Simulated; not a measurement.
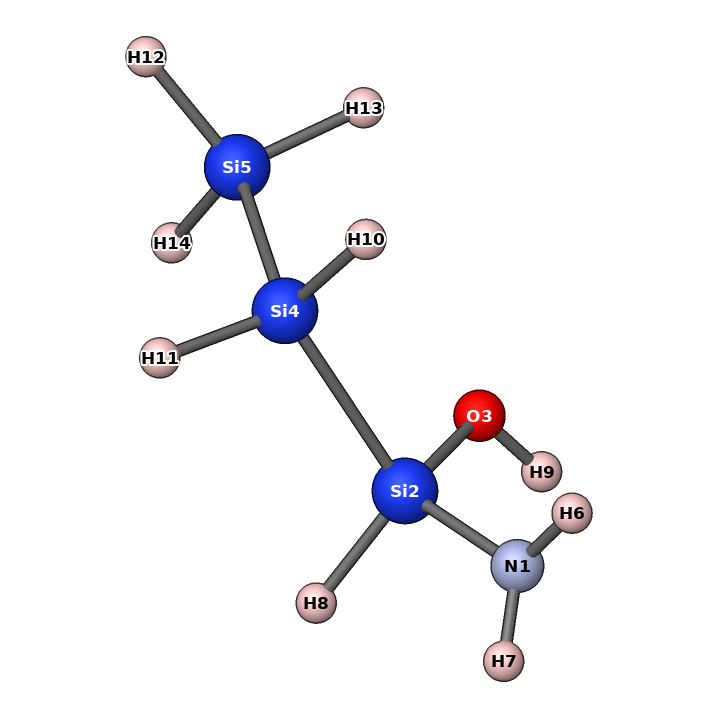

The questions are on Mulliken charges. The geometry was computed by an optimisation with PBE-D4/def2-SVP. No frequency run is at hand to confirm it as a minimum. Method: RKS PBE-D4/def2-SVP.

List the Mulliken charges.

| atom | value (e) |
| --- | --- |
| N1 | −0.35 |
| Si2 | 0.48 |
| O3 | −0.36 |
| Si4 | −0.06 |
| Si5 | 0.14 |
| H6 | 0.13 |
| H7 | 0.13 |
| H8 | −0.10 |
| H9 | 0.18 |
| H10 | −0.03 |
| H11 | −0.03 |
| H12 | −0.04 |
| H13 | −0.03 |
| H14 | −0.04 |

Mulliken values depend strongly on the basis set and can even reverse the polarity of a bond.

The run behind this (14 atoms in its input) needed 54 s (wall time) on 2 threads of AMD EPYC 7R13. The host was shared, so the time is rough. The program was a development build.
